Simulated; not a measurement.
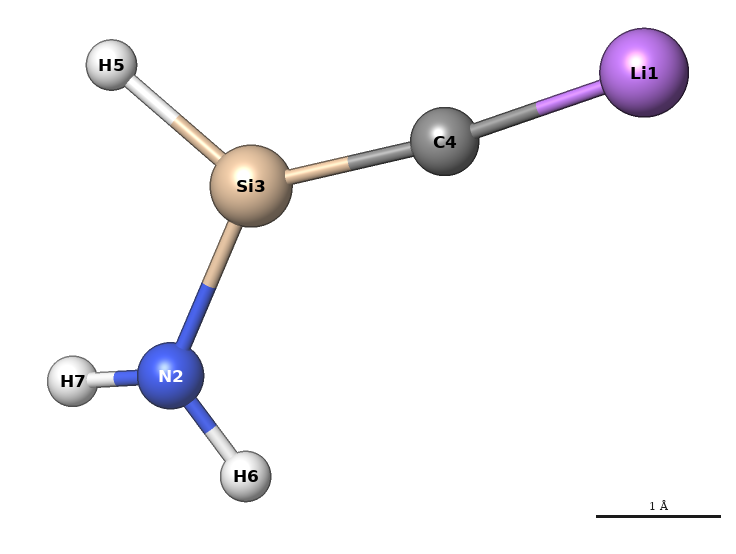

Orthographic view with a scale bar. State: neutral, doublet. The computed structure is the end point of a PBE-D4/def2-SVP optimisation. No frequency run is at hand to confirm it as a minimum.

Give an XYZ file in the frame of the picture: x to the right, y up, z towards the viewer, origin at the mean of the atomic positions.

```xyz
7
CH3LiNSi
Li   2.98   1.38   1.43
N   -0.86  -1.08  -0.44
Si  -0.21   0.46   0.06
C    1.36   0.82   0.69
H   -1.34   1.44  -0.13
H   -0.26  -1.90  -0.53
H   -1.66  -1.12  -1.08
```

Run time: the calculation behind this (7 atoms in its input) took 36 s (wall time) on 2 threads of Arm Neoverse V2. The host was shared, and the program was a development build.
